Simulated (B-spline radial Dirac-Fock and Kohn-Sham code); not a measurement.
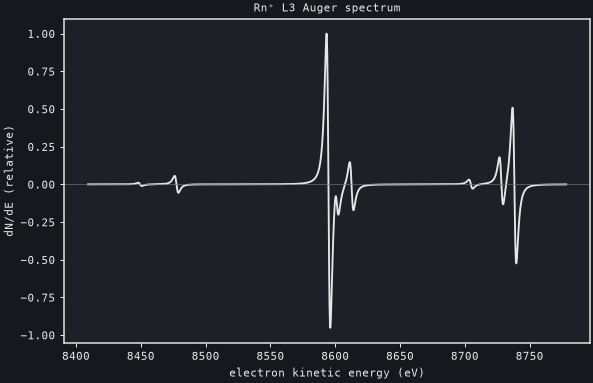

The Auger multiplet of an L3 hole with both final holes in M45, broadened by 5.0 eV full width and differentiated. Kinetic energies count from the vacuum level; very weak lines are left out. Lines are named by their largest jj component, which in light atoms can differ from the customary names. Species: Rn⁺ ([Xe] 4f14 5d10 6s2 6p5). Level of theory: Dirac–Fock ΔSCF energies in intermediate coupling of the two holes, Coulomb rates, valence shells as spectators; calculated with a radial B-spline solver.

The strongest line is L3-M4M5 J=4 at 8.5947 keV (48 % of the multiplet), followed by L3-M5M5 J=4 at 8.7382 keV (25 %), L3-M5M5 J=2 at 8.7281 keV (8.0 %), L3-M4M5 J=3 at 8.6126 keV (7.9 %). The lines shown span 8.449 keV to 8.738 keV.
